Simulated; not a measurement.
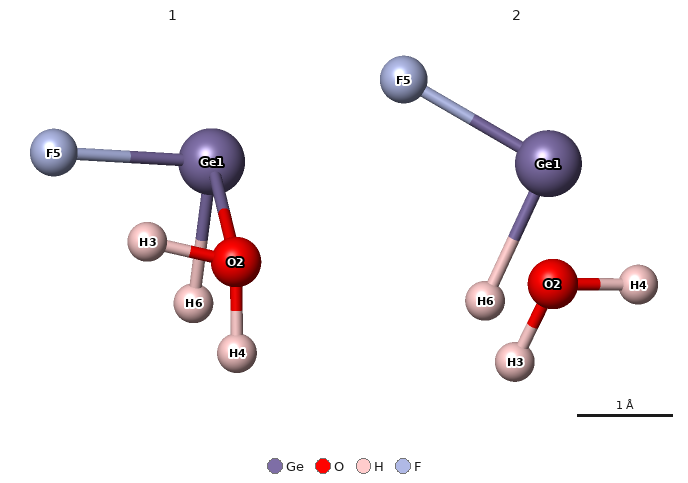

Two geometries of GeH$_{3}$OF, drawn at one scale. One is the start of a relaxation, the other its converged end. The picture is a ball-and-stick view, seen from a free direction.

Theory: RKS B3LYP/def2-SVP. Set-up: no spin polarisation; force threshold 0.03 eV/Å; at most 50 steps.

Which one is relaxed?

Answer. Structure 1 is the relaxed one. The run was meant to prepare an end point of a later path (reaction) calculation, from a guessed geometry; whether the relaxed structure still is that end point isn't judged here. The atom that moves furthest after the best rigid fit is H3 (1.29 Å). Largest moves by element: H 1.29 Å, F 1.10 Å, O 0.64 Å, Ge 0.16 Å. Some distances before and after: Ge1–O2 2.950 → 2.275 Å, Ge1–F5 1.764 → 1.817 Å, O2–H4 0.985 → 0.970 Å, O2–H3 0.969 → 0.979 Å. New bonds form, among them: Ge1–O2 (2.95 → 2.28 Å). The energy falls by 48.1 kJ/mol in 19 accepted moves (21 points after the start). Largest force component: 1.1 eV/Å at the start, 0.028 eV/Å at the end. The line search rejected the trial steps at points 8, 11 of the run, counted from 0.

Limits of the set-up: the start holds two separate molecules, 2.8 Å apart at their closest, whose relative position is a soft coordinate and is computed without a dispersion correction.

Cost: the B3LYP/def2-SVP relaxation behind this (6 atoms in its input) took 35 s of wall time on one thread of Intel Xeon 6975P-C (Granite Rapids), with a peak memory of 0.18 GiB. Launch command: `dft run input.yaml --threads 1 --pin off --max-ram 2048MiB --backend cpu --events-out ev --progress --plain --runs-dir out`. The host was shared with other jobs. The program was a development build.
